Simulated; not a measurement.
Molecular dynamics, with input and output: CH₇ClGe (part 1 of 3)

System: CH₇ClGe.
Method: RKS PBE0-D4/def2-SVP.

It belongs to a series of runs on one base structure; here: dynamics from the highest image of the converged band. Figures and captions count atoms from 1; the log counts them from 0 in places.

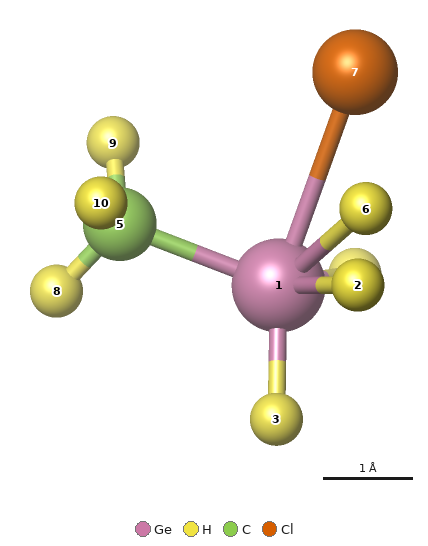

Fig. 1: The input geometry (ball-and-stick view, seen at a tilt; atoms are numbered from 1 in the order of the input). Sticks mark near contacts. Bond lengths as drawn: Cl–Ge 2.63 Å, C–Ge 1.93 Å, C–H 1.10 Å and Ge–H 1.53 to 1.95 Å.

The input:
```yaml
crystal:
  periodic: [false, false, false]
  atoms:
    - { symbol: Ge, position_ang: [-0.465925, 0.049912, -0.603805] }
    - { symbol: H, position_ang: [1.010746, 0.780227, -1.458416] }
    - { symbol: H, position_ang: [-0.324109, -0.892438, -1.839165] }
    - { symbol: H, position_ang: [-1.789683, 0.797015, -0.774013] }
    - { symbol: C, position_ang: [-0.009884, -0.946523, 0.987066] }
    - { symbol: H, position_ang: [0.951977, 1.37891, -0.80343] }
    - { symbol: Cl, position_ang: [0.352486, 2.218888, 0.63851] }
    - { symbol: H, position_ang: [-0.3725, -1.981447, 0.895481] }
    - { symbol: H, position_ang: [-0.437082, -0.447696, 1.865319] }
    - { symbol: H, position_ang: [1.084074, -0.956848, 1.092552] }
basis:
  gaussian: { orbitals: def2-SVP }
hamiltonian:
  xc: pbe0
  dispersion: d4
md:
  timestep: 0.5
  n_steps: 200
  ensemble: nve
  temperature: 300.0
  initial_velocities: maxwell_boltzmann
  seed: 11888
```

Launch command:
```bash
dft run input.yaml --threads 2 --pin off --max-ram 3072MiB --backend cpu --events-out ev --progress --plain --runs-dir out
```

Output:
```
Engine: dft, aarch64-unknown-linux-gnu
Functional definition: PBE0
  parameter a = 0.25
  parameter kappa = 0.804
  parameter beta = 0.06672455060314922
  exchange = (1 - a)*pbe_x(kappa = kappa, mu = beta*pi^2/3) + a*exact_x
  correlation = pbe_c(beta = beta)
1057 factors; integrals over basis functions are off by at most 3.7e-4 eV
mean field evaluation 1: about -70161.7057 eV, gradient 4.3e1 eV
mean field evaluation 2: about -70159.6325 eV, gradient 5.0e1 eV
mean field evaluation 4: about -70165.8480 eV, gradient 1.0e0 eV
mean field evaluation 8: about -70165.8583 eV, gradient 2.0e-2 eV
mean field -70165.85826541 eV, -2578.5477311270 hartree, gradient 6.4e-6 eV, S^2 0.000000; 0 other end points of the search recorded, 0 dependent functions left out
the calculation of the forces begins
reference -70165.85829116 eV, -2578.5477320732 hartree; 31, 31 occupied and 68, 68 virtual orbitals, 1057 factors
md step     0: t =     0.00 fs  T =   300.0 K  F+E_penalty+E_count = -70166.01825774 eV  E_kin = 0.310224 eV  conserved = -70165.70803374 eV  (26 SCF iters)
these checks for a lower state are left out or cut short: starts, cluster_reference, orbital_swaps, neighbouring_geometries, increment
1057 factors; integrals over basis functions are off by at most 3.6e-4 eV
mean field evaluation 16: about -70165.8439 eV, gradient 8.5e-1 eV
mean field -70165.85359210 eV, -2578.5475593860 hartree, gradient 1.1e-5 eV, S^2 0.000000; 0 other end points of the search recorded, 0 dependent functions left out
the calculation of the forces begins
reference -70165.85361783 eV, -2578.5475603315 hartree; 31, 31 occupied and 68, 68 virtual orbitals, 1057 factors
md step     1: t =     0.50 fs  T =   295.5 K  F+E_penalty+E_count = -70166.01352223 eV  E_kin = 0.305534 eV  conserved = -70165.70798796 eV  (29 SCF iters)
[... from here on the SCF iterations and repeated set-up lines of each step are left out, up to the last step ...]
md step     2: t =     1.00 fs  T =   282.5 K  F+E_penalty+E_count = -70165.99992193 eV  E_kin = 0.292091 eV  conserved = -70165.70783060 eV  (29 SCF iters)
md step     3: t =     1.50 fs  T =   263.4 K  F+E_penalty+E_count = -70165.97995840 eV  E_kin = 0.272367 eV  conserved = -70165.70759143 eV  (29 SCF iters)
md step     4: t =     2.00 fs  T =   241.8 K  F+E_penalty+E_count = -70165.95737741 eV  E_kin = 0.250045 eV  conserved = -70165.70733221 eV  (29 SCF iters)
md step     5: t =     2.50 fs  T =   221.5 K  F+E_penalty+E_count = -70165.93621637 eV  E_kin = 0.229091 eV  conserved = -70165.70712582 eV  (23 SCF iters)
md step     6: t =     3.00 fs  T =   205.6 K  F+E_penalty+E_count = -70165.91968536 eV  E_kin = 0.212657 eV  conserved = -70165.70702862 eV  (23 SCF iters)
md step     7: t =     3.50 fs  T =   195.6 K  F+E_penalty+E_count = -70165.90931690 eV  E_kin = 0.202263 eV  conserved = -70165.70705409 eV  (24 SCF iters)
md step     8: t =     4.00 fs  T =   191.1 K  F+E_penalty+E_count = -70165.90474910 eV  E_kin = 0.197578 eV  conserved = -70165.70717120 eV  (25 SCF iters)
md step     9: t =     4.50 fs  T =   190.4 K  F+E_penalty+E_count = -70165.90418389 eV  E_kin = 0.196862 eV  conserved = -70165.70732183 eV  (30 SCF iters)
md step    10: t =     5.00 fs  T =   191.3 K  F+E_penalty+E_count = -70165.90525420 eV  E_kin = 0.197807 eV  conserved = -70165.70744758 eV  (30 SCF iters)
md step    11: t =     5.50 fs  T =   191.8 K  F+E_penalty+E_count = -70165.90589283 eV  E_kin = 0.198375 eV  conserved = -70165.70751736 eV  (29 SCF iters)
md step    12: t =     6.00 fs  T =   190.7 K  F+E_penalty+E_count = -70165.90479874 eV  E_kin = 0.197247 eV  conserved = -70165.70755193 eV  (29 SCF iters)
md step    13: t =     6.50 fs  T =   187.3 K  F+E_penalty+E_count = -70165.90125579 eV  E_kin = 0.193669 eV  conserved = -70165.70758690 eV  (30 SCF iters)
md step    14: t =     7.00 fs  T =   181.1 K  F+E_penalty+E_count = -70165.89484819 eV  E_kin = 0.187273 eV  conserved = -70165.70757521 eV  (30 SCF iters)
md step    15: t =     7.50 fs  T =   172.5 K  F+E_penalty+E_count = -70165.88589031 eV  E_kin = 0.178398 eV  conserved = -70165.70749270 eV  (30 SCF iters)
md step    16: t =     8.00 fs  T =   162.7 K  F+E_penalty+E_count = -70165.87560396 eV  E_kin = 0.168213 eV  conserved = -70165.70739058 eV  (30 SCF iters)
md step    17: t =     8.50 fs  T =   153.0 K  F+E_penalty+E_count = -70165.86550762 eV  E_kin = 0.158201 eV  conserved = -70165.70730708 eV  (25 SCF iters)
md step    18: t =     9.00 fs  T =   144.7 K  F+E_penalty+E_count = -70165.85687294 eV  E_kin = 0.149620 eV  conserved = -70165.70725334 eV  (27 SCF iters)
md step    19: t =     9.50 fs  T =   138.6 K  F+E_penalty+E_count = -70165.85053071 eV  E_kin = 0.143303 eV  conserved = -70165.70722796 eV  (24 SCF iters)
md step    20: t =    10.00 fs  T =   135.1 K  F+E_penalty+E_count = -70165.84688068 eV  E_kin = 0.139656 eV  conserved = -70165.70722434 eV  (25 SCF iters)
md step    21: t =    10.50 fs  T =   134.2 K  F+E_penalty+E_count = -70165.84599412 eV  E_kin = 0.138762 eV  conserved = -70165.70723185 eV  (25 SCF iters)
md step    22: t =    11.00 fs  T =   135.9 K  F+E_penalty+E_count = -70165.84775192 eV  E_kin = 0.140507 eV  conserved = -70165.70724477 eV  (24 SCF iters)
md step    23: t =    11.50 fs  T =   139.9 K  F+E_penalty+E_count = -70165.85194380 eV  E_kin = 0.144683 eV  conserved = -70165.70726055 eV  (24 SCF iters)
md step    24: t =    12.00 fs  T =   146.1 K  F+E_penalty+E_count = -70165.85830880 eV  E_kin = 0.151029 eV  conserved = -70165.70727964 eV  (24 SCF iters)
md step    25: t =    12.50 fs  T =   154.0 K  F+E_penalty+E_count = -70165.86652414 eV  E_kin = 0.159222 eV  conserved = -70165.70730213 eV  (24 SCF iters)
md step    26: t =    13.00 fs  T =   163.3 K  F+E_penalty+E_count = -70165.87618113 eV  E_kin = 0.168849 eV  conserved = -70165.70733216 eV  (25 SCF iters)
md step    27: t =    13.50 fs  T =   173.4 K  F+E_penalty+E_count = -70165.88670424 eV  E_kin = 0.179317 eV  conserved = -70165.70738710 eV  (24 SCF iters)
md step    28: t =    14.00 fs  T =   183.4 K  F+E_penalty+E_count = -70165.89714959 eV  E_kin = 0.189671 eV  conserved = -70165.70747894 eV  (28 SCF iters)
md step    29: t =    14.50 fs  T =   192.0 K  F+E_penalty+E_count = -70165.90610659 eV  E_kin = 0.198522 eV  conserved = -70165.70758507 eV  (29 SCF iters)
md step    30: t =    15.00 fs  T =   197.6 K  F+E_penalty+E_count = -70165.91200326 eV  E_kin = 0.204335 eV  conserved = -70165.70766828 eV  (29 SCF iters)
md step    31: t =    15.50 fs  T =   199.2 K  F+E_penalty+E_count = -70165.91364000 eV  E_kin = 0.205941 eV  conserved = -70165.70769892 eV  (29 SCF iters)
md step    32: t =    16.00 fs  T =   196.3 K  F+E_penalty+E_count = -70165.91062286 eV  E_kin = 0.202956 eV  conserved = -70165.70766673 eV  (29 SCF iters)
md step    33: t =    16.50 fs  T =   189.5 K  F+E_penalty+E_count = -70165.90352428 eV  E_kin = 0.195944 eV  conserved = -70165.70757989 eV  (28 SCF iters)
md step    34: t =    17.00 fs  T =   180.2 K  F+E_penalty+E_count = -70165.89376682 eV  E_kin = 0.186307 eV  conserved = -70165.70746031 eV  (30 SCF iters)
md step    35: t =    17.50 fs  T =   170.2 K  F+E_penalty+E_count = -70165.88329379 eV  E_kin = 0.175959 eV  conserved = -70165.70733525 eV  (29 SCF iters)
md step    36: t =    18.00 fs  T =   161.4 K  F+E_penalty+E_count = -70165.87413849 eV  E_kin = 0.166907 eV  conserved = -70165.70723113 eV  (29 SCF iters)
md step    37: t =    18.50 fs  T =   155.5 K  F+E_penalty+E_count = -70165.86800441 eV  E_kin = 0.160837 eV  conserved = -70165.70716756 eV  (29 SCF iters)
md step    38: t =    19.00 fs  T =   153.6 K  F+E_penalty+E_count = -70165.86594776 eV  E_kin = 0.158794 eV  conserved = -70165.70715412 eV  (29 SCF iters)
md step    39: t =    19.50 fs  T =   155.7 K  F+E_penalty+E_count = -70165.86821287 eV  E_kin = 0.161022 eV  conserved = -70165.70719100 eV  (27 SCF iters)
md step    40: t =    20.00 fs  T =   161.5 K  F+E_penalty+E_count = -70165.87423072 eV  E_kin = 0.166962 eV  conserved = -70165.70726830 eV  (28 SCF iters)
md step    41: t =    20.50 fs  T =   169.6 K  F+E_penalty+E_count = -70165.88277709 eV  E_kin = 0.175409 eV  conserved = -70165.70736792 eV  (28 SCF iters)
md step    42: t =    21.00 fs  T =   178.7 K  F+E_penalty+E_count = -70165.89226130 eV  E_kin = 0.184794 eV  conserved = -70165.70746697 eV  (28 SCF iters)
md step    43: t =    21.50 fs  T =   187.2 K  F+E_penalty+E_count = -70165.90109070 eV  E_kin = 0.193548 eV  conserved = -70165.70754276 eV  (29 SCF iters)
md step    44: t =    22.00 fs  T =   193.8 K  F+E_penalty+E_count = -70165.90802916 eV  E_kin = 0.200450 eV  conserved = -70165.70757893 eV  (28 SCF iters)
md step    45: t =    22.50 fs  T =   198.1 K  F+E_penalty+E_count = -70165.91245544 eV  E_kin = 0.204886 eV  conserved = -70165.70756980 eV  (28 SCF iters)
md step    46: t =    23.00 fs  T =   200.1 K  F+E_penalty+E_count = -70165.91445078 eV  E_kin = 0.206928 eV  conserved = -70165.70752259 eV  (28 SCF iters)
md step    47: t =    23.50 fs  T =   200.4 K  F+E_penalty+E_count = -70165.91469456 eV  E_kin = 0.207241 eV  conserved = -70165.70745350 eV  (28 SCF iters)
md step    48: t =    24.00 fs  T =   200.0 K  F+E_penalty+E_count = -70165.91422041 eV  E_kin = 0.206840 eV  conserved = -70165.70738067 eV  (28 SCF iters)
md step    49: t =    24.50 fs  T =   200.0 K  F+E_penalty+E_count = -70165.91413609 eV  E_kin = 0.206818 eV  conserved = -70165.70731820 eV  (28 SCF iters)
md step    50: t =    25.00 fs  T =   201.3 K  F+E_penalty+E_count = -70165.91541162 eV  E_kin = 0.208140 eV  conserved = -70165.70727146 eV  (29 SCF iters)
md step    51: t =    25.50 fs  T =   204.6 K  F+E_penalty+E_count = -70165.91880081 eV  E_kin = 0.211562 eV  conserved = -70165.70723880 eV  (25 SCF iters)
md step    52: t =    26.00 fs  T =   210.5 K  F+E_penalty+E_count = -70165.92487888 eV  E_kin = 0.217666 eV  conserved = -70165.70721272 eV  (25 SCF iters)
md step    53: t =    26.50 fs  T =   219.5 K  F+E_penalty+E_count = -70165.93413703 eV  E_kin = 0.226945 eV  conserved = -70165.70719238 eV  (25 SCF iters)
md step    54: t =    27.00 fs  T =   231.9 K  F+E_penalty+E_count = -70165.94701999 eV  E_kin = 0.239838 eV  conserved = -70165.70718166 eV  (26 SCF iters)
md step    55: t =    27.50 fs  T =   248.2 K  F+E_penalty+E_count = -70165.96386639 eV  E_kin = 0.256672 eV  conserved = -70165.70719413 eV  (26 SCF iters)
md step    56: t =    28.00 fs  T =   268.3 K  F+E_penalty+E_count = -70165.98472629 eV  E_kin = 0.277480 eV  conserved = -70165.70724648 eV  (25 SCF iters)
md step    57: t =    28.50 fs  T =   291.8 K  F+E_penalty+E_count = -70166.00912033 eV  E_kin = 0.301768 eV  conserved = -70165.70735279 eV  (25 SCF iters)
md step    58: t =    29.00 fs  T =   317.5 K  F+E_penalty+E_count = -70166.03584148 eV  E_kin = 0.328326 eV  conserved = -70165.70751585 eV  (26 SCF iters)
md step    59: t =    29.50 fs  T =   343.5 K  F+E_penalty+E_count = -70166.06294001 eV  E_kin = 0.355225 eV  conserved = -70165.70771464 eV  (26 SCF iters)
md step    60: t =    30.00 fs  T =   367.6 K  F+E_penalty+E_count = -70166.08805140 eV  E_kin = 0.380153 eV  conserved = -70165.70789834 eV  (26 SCF iters, 3 dispersion substeps)
md step    61: t =    30.50 fs  T =   387.9 K  F+E_penalty+E_count = -70166.10915410 eV  E_kin = 0.401163 eV  conserved = -70165.70799134 eV  (25 SCF iters, 3 dispersion substeps)
md step    62: t =    31.00 fs  T =   404.0 K  F+E_penalty+E_count = -70166.12565521 eV  E_kin = 0.417734 eV  conserved = -70165.70792151 eV  (25 SCF iters, 3 dispersion substeps)
md step    63: t =    31.50 fs  T =   417.5 K  F+E_penalty+E_count = -70166.13936369 eV  E_kin = 0.431693 eV  conserved = -70165.70767088 eV  (25 SCF iters, 3 dispersion substeps)
md step    64: t =    32.00 fs  T =   432.5 K  F+E_penalty+E_count = -70166.15460691 eV  E_kin = 0.447280 eV  conserved = -70165.70732702 eV  (25 SCF iters, 3 dispersion substeps)
md step    65: t =    32.50 fs  T =   454.3 K  F+E_penalty+E_count = -70166.17683913 eV  E_kin = 0.469772 eV  conserved = -70165.70706751 eV  (25 SCF iters, 3 dispersion substeps)
md step    66: t =    33.00 fs  T =   486.4 K  F+E_penalty+E_count = -70166.20999468 eV  E_kin = 0.502928 eV  conserved = -70165.70706671 eV  (25 SCF iters, 3 dispersion substeps)
md step    67: t =    33.50 fs  T =   528.6 K  F+E_penalty+E_count = -70166.25400219 eV  E_kin = 0.546636 eV  conserved = -70165.70736592 eV  (25 SCF iters, 3 dispersion substeps)
md step    68: t =    34.00 fs  T =   576.7 K  F+E_penalty+E_count = -70166.30422889 eV  E_kin = 0.596389 eV  conserved = -70165.70783992 eV  (25 SCF iters, 3 dispersion substeps)
md step    69: t =    34.50 fs  T =   623.8 K  F+E_penalty+E_count = -70166.35335422 eV  E_kin = 0.645072 eV  conserved = -70165.70828205 eV  (25 SCF iters, 3 dispersion substeps)
md step    70: t =    35.00 fs  T =   663.3 K  F+E_penalty+E_count = -70166.39445146 eV  E_kin = 0.685919 eV  conserved = -70165.70853234 eV  (25 SCF iters, 3 dispersion substeps)
md step    71: t =    35.50 fs  T =   691.3 K  F+E_penalty+E_count = -70166.42344267 eV  E_kin = 0.714901 eV  conserved = -70165.70854167 eV  (25 SCF iters, 3 dispersion substeps)
md step    72: t =    36.00 fs  T =   707.5 K  F+E_penalty+E_count = -70166.43993403 eV  E_kin = 0.731578 eV  conserved = -70165.70835631 eV  (25 SCF iters, 3 dispersion substeps)
md step    73: t =    36.50 fs  T =   714.2 K  F+E_penalty+E_count = -70166.44660684 eV  E_kin = 0.738543 eV  conserved = -70165.70806340 eV  (25 SCF iters, 3 dispersion substeps)
md step    74: t =    37.00 fs  T =   715.8 K  F+E_penalty+E_count = -70166.44792703 eV  E_kin = 0.740180 eV  conserved = -70165.70774714 eV  (25 SCF iters, 3 dispersion substeps)
md step    75: t =    37.50 fs  T =   716.9 K  F+E_penalty+E_count = -70166.44884457 eV  E_kin = 0.741377 eV  conserved = -70165.70746763 eV  (25 SCF iters, 3 dispersion substeps)
md step    76: t =    38.00 fs  T =   722.0 K  F+E_penalty+E_count = -70166.45382115 eV  E_kin = 0.746562 eV  conserved = -70165.70725900 eV  (25 SCF iters, 3 dispersion substeps)
md step    77: t =    38.50 fs  T =   734.1 K  F+E_penalty+E_count = -70166.46624314 eV  E_kin = 0.759106 eV  conserved = -70165.70713691 eV  (25 SCF iters, 3 dispersion substeps)
md step    78: t =    39.00 fs  T =   755.3 K  F+E_penalty+E_count = -70166.48812819 eV  E_kin = 0.781021 eV  conserved = -70165.70710715 eV  (26 SCF iters, 3 dispersion substeps)
md step    79: t =    39.50 fs  T =   786.0 K  F+E_penalty+E_count = -70166.51999282 eV  E_kin = 0.812817 eV  conserved = -70165.70717535 eV  (25 SCF iters, 3 dispersion substeps)
md step    80: t =    40.00 fs  T =   825.3 K  F+E_penalty+E_count = -70166.56075884 eV  E_kin = 0.853411 eV  conserved = -70165.70734829 eV  (25 SCF iters, 3 dispersion substeps)
md step    81: t =    40.50 fs  T =   870.4 K  F+E_penalty+E_count = -70166.60766498 eV  E_kin = 0.900035 eV  conserved = -70165.70762990 eV  (26 SCF iters, 3 dispersion substeps)
md step    82: t =    41.00 fs  T =   917.0 K  F+E_penalty+E_count = -70166.65626316 eV  E_kin = 0.948257 eV  conserved = -70165.70800586 eV  (25 SCF iters, 3 dispersion substeps)
md step    83: t =    41.50 fs  T =   959.6 K  F+E_penalty+E_count = -70166.70072900 eV  E_kin = 0.992310 eV  conserved = -70165.70841942 eV  (25 SCF iters, 3 dispersion substeps)
md step    84: t =    42.00 fs  T =   992.2 K  F+E_penalty+E_count = -70166.73481810 eV  E_kin = 1.026064 eV  conserved = -70165.70875450 eV  (25 SCF iters, 3 dispersion substeps)
md step    85: t =    42.50 fs  T =  1010.4 K  F+E_penalty+E_count = -70166.75370158 eV  E_kin = 1.044861 eV  conserved = -70165.70884106 eV  (25 SCF iters, 3 dispersion substeps)
md step    86: t =    43.00 fs  T =  1013.4 K  F+E_penalty+E_count = -70166.75648013 eV  E_kin = 1.047949 eV  conserved = -70165.70853130 eV  (25 SCF iters, 3 dispersion substeps)
md step    87: t =    43.50 fs  T =  1006.2 K  F+E_penalty+E_count = -70166.74826623 eV  E_kin = 1.040444 eV  conserved = -70165.70782182 eV  (25 SCF iters, 3 dispersion substeps)
md step    88: t =    44.00 fs  T =   999.0 K  F+E_penalty+E_count = -70166.73999814 eV  E_kin = 1.033036 eV  conserved = -70165.70696206 eV  (25 SCF iters, 3 dispersion substeps)
md step    89: t =    44.50 fs  T =  1004.0 K  F+E_penalty+E_count = -70166.74458356 eV  E_kin = 1.038195 eV  conserved = -70165.70638838 eV  (25 SCF iters, 3 dispersion substeps)
md step    90: t =    45.00 fs  T =  1029.0 K  F+E_penalty+E_count = -70166.77049597 eV  E_kin = 1.064053 eV  conserved = -70165.70644257 eV  (25 SCF iters, 3 dispersion substeps)
md step    91: t =    45.50 fs  T =  1073.2 K  F+E_penalty+E_count = -70166.81686226 eV  E_kin = 1.109761 eV  conserved = -70165.70710115 eV  (25 SCF iters, 3 dispersion substeps)
```

The PBE0-D4/def2-SVP dynamics run behind this (10 atoms in its input) took 7.1 min on 2 threads of Arm Neoverse V2, with a peak memory of 0.22 GiB. The host was shared, so the time is rough. The program was a development build.
